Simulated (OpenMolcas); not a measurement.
**quartet OH, step by step**

Aim: a series of 9 runs (ROHF/3-21G, CASSCF(7,5)/3-21G, CASPT2(7,5)/3-21G, CASPT2[IPEA 0](7,5)/3-21G, SC-NEVPT2(7,5)/3-21G, PC-NEVPT2(7,5)/3-21G, MC-PDFT[tPBE](7,5)/3-21G, MRCI(7,5)/3-21G, and more) of quartet OH. 

The results are computed with OpenMolcas 26.06.

## 1. The system as given

OH: 2 atoms, total charge 0, spin state quartet. As SMILES of the parent species, `[OH]`. Geometry: relaxed at PBE0-D4/def2-TZVP. That shape belongs to the parent species and isn't relaxed for this state.

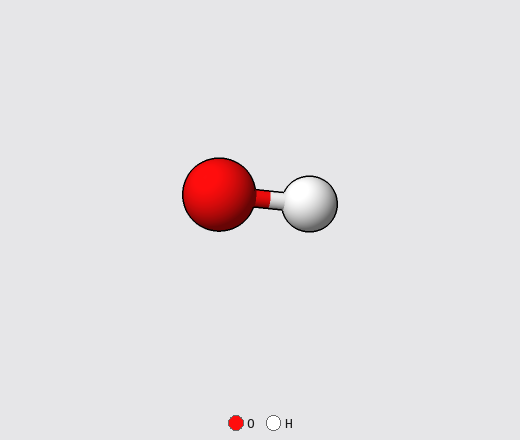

Viewed from a chosen angle; oxygen red, hydrogen white.

## 2. A single-point energy at ROHF/3-21G (run 1)

The input, step1.inp:

```
&GATEWAY
 BasLib=$CurrDir
 BasisSet
 O.3-21G....
 O1 0.415880 -0.133150 0.214550 angstrom
 End of Basis
 BasisSet
 H.3-21G....
 H2 -0.415880 0.133150 -0.214550 angstrom
 End of Basis

&SEWARD

&SCF
 UHF
 Spin=4
 PrOrbitals=1 1

&RASSCF
 FileOrb=$Project.UnaOrb
 Spin=4
 Nactel=3 0 0
 Inactive=3
 Ras2=3
 OutOrbitals=Canonical
 OrbListing=Nothing
```

The basis set 3-21G is read from a file made from the Basis Set Exchange's data (not shown).

Started as:

```bash
$ export MOLCAS_MEM=1860
$ pymolcas step1.inp > step1.log
```

What it wrote:

```text
--- Start Module: gateway ---
[...]
--- Stop Module: gateway /rc=_RC_ALL_IS_WELL_ ---
[...]
      Basis functions           11
[...]
--- Start Module: scf ---
[...]
       Convergence after  12 Iterations
[...]
::    Total SCF energy                                -74.7062301036
[...]
      Total spin, S                                     1.5009018230
[...]
--- Stop Module: scf /rc=_RC_ALL_IS_WELL_ ---
--- Start Module: rasscf ---
[...]
      Number of active orbitals                  3
[...]
      Spin quantum number                      1.5
[...]
      Active orbitals                            3
[...]
      Number of CSFs                             1
[...]
      Number of root(s) required                 1
[...]
      Convergence after  7 iterations
[...]
      printout of CI-coefficients larger than  0.05 for root  1
      energy=     -74.702609
      conf/sym  111     Coeff  Weight
             1  uuu   1.00000 1.00000
      Natural orbitals and occupation numbers for root  1
      sym 1:   1.000000   1.000000   1.000000
      ************************************************************************************************************************
      *                                                    Final results                                                     *
[...]
::    RASSCF root number  1 Total energy:    -74.70260893
[...]
      Total electronic charge=    9.000000
      Total            charge=   -0.000000
[...]
      Dipole Moment (debye):
      Origin of the operator (angstrom)=    0.3666   -0.1174    0.1891
                   X=  1.8072E+00               Y= -5.7861E-01               Z=  9.3233E-01           Total=  2.1142E+00
      Quadrupole Moment (debye*angstrom):
[...]
--- Stop Module: rasscf /rc=_RC_ALL_IS_WELL_ ---
[...]
```

Wall time 2.3 s (1 thread of Arm Neoverse V1, shared host); peak memory 0.37 GiB.

## 3. The energy at CASSCF(7,5)/3-21G (run 2)

The input, step2.input:

```
* HO CASSCF

&GATEWAY
  BASLIB = $CurrDir
  BASISSET
  O.3-21G....
  O1 0.415880 -0.133150 0.214550 angstrom
  End of Basis
  BASISSET
  H.3-21G....
  H2 -0.415880 0.133150 -0.214550 angstrom
  End of Basis

&SEWARD

&RASSCF
  FILEORB = $CurrDir/step1.RasOrb
  SPIN = 4
  NACTEL = 7 0 0
  INACTIVE = 1
  RAS2 = 5
  ORBLISTING = Nothing
  ORBAPPEAR = Compact
```

The basis set 3-21G is read from a file made from the Basis Set Exchange's data (not shown).

Started as:

```bash
$ export MOLCAS_MEM=1860
$ pymolcas step2.input > step2.log
```

What it wrote:

```text
--- Start Module: gateway ---
[...]
--- Stop Module: gateway /rc=_RC_ALL_IS_WELL_ ---
--- Start Module: seward ---
[...]
      Basis functions           11
--- Stop Module: seward /rc=_RC_ALL_IS_WELL_ ---
--- Start Module: rasscf ---
[...]
      Number of active orbitals                  5
[...]
      Spin quantum number                      1.5
[...]
      Active orbitals                            5
[...]
      Number of CSFs                            10
[...]
      Number of root(s) required                 1
[...]
 ###    WARNING: Problems in orbital optimization.                           ###
 ###############################################################################
  Warning: In symmetry  1, orbital p=   2 has diagonal density matrix element D(p,p) close to two. (2 - D(p,p))=  9.103829E-15
[...]
 ###    WARNING: Problems in orbital optimization.                           ###
 ###############################################################################
  Warning: In symmetry  1, orbital p=   2 has diagonal density matrix element D(p,p) close to two. (2 - D(p,p))=  7.549517E-15
[...]
 ###    WARNING: Problems in orbital optimization.                           ###
 ###############################################################################
  Warning: In symmetry  1, orbital p=   2 has diagonal density matrix element D(p,p) close to two. (2 - D(p,p))=  8.881784E-15
[...]
      Convergence after  4 iterations
[...]
      printout of CI-coefficients larger than  0.05 for root  1
      energy=     -74.702609
      conf/sym  11111     Coeff  Weight
             1  22uuu   1.00000 1.00000
      Natural orbitals and occupation numbers for root  1
      sym 1:   2.000000   2.000000   1.000000   1.000000   1.000000
      ************************************************************************************************************************
      *                                                    Final results                                                     *
[...]
::    RASSCF root number  1 Total energy:    -74.70260893
[...]
      Total electronic charge=    9.000000
      Total            charge=   -0.000000
[...]
      Dipole Moment (debye):
      Origin of the operator (angstrom)=    0.3666   -0.1174    0.1891
                   X=  1.8072E+00               Y= -5.7861E-01               Z=  9.3233E-01           Total=  2.1143E+00
      Quadrupole Moment (debye*angstrom):
[...]
--- Stop Module: rasscf /rc=_RC_ALL_IS_WELL_ ---
[...]
```

Wall time 1.6 s (1 thread of Arm Neoverse V1, shared host); peak memory 0.37 GiB.

Runs 3 to 8 aren't shown in full; the table further down has their settings and results.

## 4. A single-point energy at MRACPF(7,5)/3-21G (run 9)

The input, step9.input:

```
* HO MR-ACPF

&GATEWAY
  BasLib = $CurrDir
  BasisSet
  O.3-21G....
  O1 0.415880 -0.133150 0.214550 angstrom
  End of Basis
  BasisSet
  H.3-21G....
  H2 -0.415880 0.133150 -0.214550 angstrom
  End of Basis

&SEWARD

&RASSCF
  FileOrb = $CurrDir/step2.RasOrb
  Spin = 4
  Nactel = 7 0 0
  Inactive = 1
  Ras2 = 5
  OrbListing = Nothing
  OrbAppear = Compact

&MOTRA
  LumOrb
  Frozen = 1

&GUGA
  Electrons = 7
  Spin = 4
  Inactive = 0
  Active = 5
  CIAll = 1

&MRCI
  ACPF
```

The basis set 3-21G is read from a file made from the Basis Set Exchange's data (not shown).

Started as:

```bash
$ export MOLCAS_MEM=1860
$ pymolcas step9.input > step9.log
```

What it wrote:

```text
--- Start Module: gateway ---
[...]
--- Stop Module: gateway /rc=_RC_ALL_IS_WELL_ ---
[...]
      Basis functions           11
[...]
      Number of active orbitals                  5
[...]
      Spin quantum number                      1.5
[...]
      Active orbitals                            5
[...]
      Number of CSFs                            10
[...]
      Number of root(s) required                 1
[...]
 ###    WARNING: Problems in orbital optimization.                           ###
 ###############################################################################
  Warning: In symmetry  1, orbital p=   2 has diagonal density matrix element D(p,p) close to two. (2 - D(p,p))=  8.881784E-16
[...]
 ###    WARNING: Problems in orbital optimization.                           ###
 ###############################################################################
  Warning: In symmetry  1, orbital p=   2 has diagonal density matrix element D(p,p) close to two. (2 - D(p,p))=  1.332268E-15
[...]
      Convergence after  4 iterations
[...]
      printout of CI-coefficients larger than  0.05 for root  1
      energy=     -74.702609
      conf/sym  11111     Coeff  Weight
             1  22uuu   1.00000 1.00000
      Natural orbitals and occupation numbers for root  1
      sym 1:   2.000000   2.000000   1.000000   1.000000   1.000000
      ************************************************************************************************************************
      *                                                    Final results                                                     *
[...]
::    RASSCF root number  1 Total energy:    -74.70260893
[...]
      Dipole Moment (debye):
      Origin of the operator (angstrom)=    0.3666   -0.1174    0.1891
                   X=  1.8072E+00               Y= -5.7861E-01               Z=  9.3233E-01           Total=  2.1143E+00
      Quadrupole Moment (debye*angstrom):
[...]
      *** WARNING: Default frozen orbitals is overwritten by user input.
      *** Default values:   1
[...]
--- Start Module: guga ---
[...]
--- Stop Module: guga /rc=_RC_ALL_IS_WELL_ ---
--- Start Module: mrci ---
[...]
       USE THE DEFAULT ACPF G-VALUE GFAC=  0.28571428571428570
[...]
    MR ACPF CALCULATION.
[...]
            REFERENCE CI ENERGY:   -74.70260893
[...]
        ACPF CORRELATION ENERGY:    -0.06625859
                    ACPF ENERGY:   -74.76886752
[...]
      Total electronic charge=    9.000000
      Total            charge=   -0.000000
[...]
  ACPF State   1     Total energy:    -74.76886752
[...]
--- Stop Module: mrci /rc=_RC_ALL_IS_WELL_ ---
[...]
```

Wall time 1.8 s (1 thread of Arm Neoverse V1, shared host); peak memory 0.37 GiB.

## 5. The series

| run | level | active rule | inactive | energy (Eh) | dipole moment (D) of the reference | wall time |
| --- | --- | --- | --- | --- | --- | --- |
| 1 | ROHF/3-21G | – | – | -74.702609 | 2.11 | 2.3 s |
| 2 | CASSCF(7,5)/3-21G | full valence | 1 | -74.702609 | 2.11 | 1.6 s |
| 3 | CASPT2(7,5)/3-21G | full valence | 1 | -74.762842 | 2.11 | 1.8 s |
| 4 | CASPT2[IPEA 0](7,5)/3-21G | full valence | 1 | -74.764472 | 2.11 | 1.8 s |
| 5 | SC-NEVPT2(7,5)/3-21G | full valence | 1 | -74.754975 | 2.11 | 1.7 s |
| 6 | PC-NEVPT2(7,5)/3-21G | full valence | 1 | -74.755603 | 2.11 | 1.7 s |
| 7 | MC-PDFT[tPBE](7,5)/3-21G | full valence | 1 | -74.895115 | 2.11 | 1.9 s |
| 8 | MRCI(7,5)/3-21G | full valence | 1 | -74.768094 | 2.11 | 1.8 s |
| 9 | MRACPF(7,5)/3-21G | full valence | 1 | -74.768868 | 2.11 | 1.8 s |

## 6. Summary of results

| quantity | value |
| --- | --- |
| run 9, MRACPF(7,5)/3-21G: total energy | -74.76887 Eh |
| run 9, MRACPF(7,5)/3-21G: dipole moment (CASSCF density) | 2.11 D |

**Reading.** Below the ROHF energy at the same shape and in the same basis (3-21G): CASSCF(7,5) +0.0 mEh; CASPT2(7,5) -60.2 mEh; CASPT2[IPEA 0](7,5) -61.9 mEh; SC-NEVPT2(7,5) -52.4 mEh; PC-NEVPT2(7,5) -53.0 mEh; MRCI(7,5) -65.5 mEh. Active-space methods hold only the correlation inside their space unless a perturbation or CI step follows. All runs together took 16 s, the longest 2.3 s.
